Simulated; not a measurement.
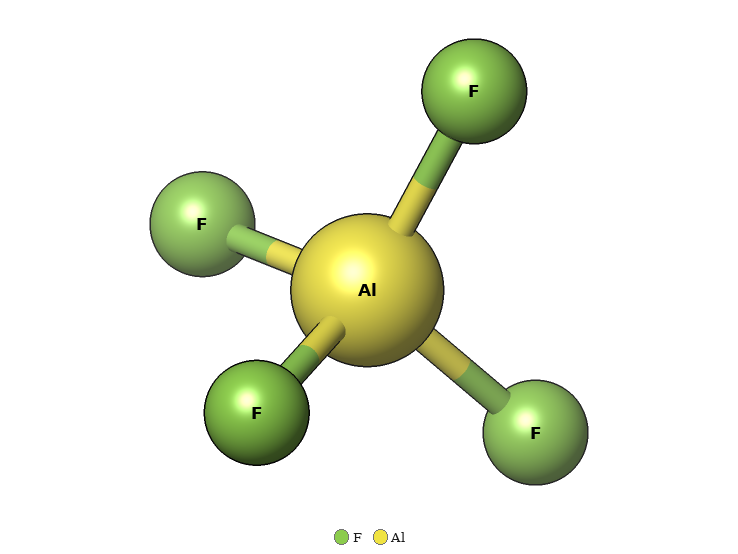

State: charge −1, singlet. The computed structure is the end point of a PBE0-D4/def2-TZVPD optimisation. No frequency run is at hand to confirm it as a minimum. Properties computed with RKS PBE0-D4/def2-TZVPPD.

Predict the main results.

The species is AlF4(-).
- HOMO energy (Kohn–Sham orbital): −5.43 eV

Run time: the PBE0-D4/def2-TZVPPD run behind this (5 atoms in its input) took 3.1 s (wall time) on 2 threads of AMD EPYC 7R13. The host was shared, so the time is rough. The program was a development build.
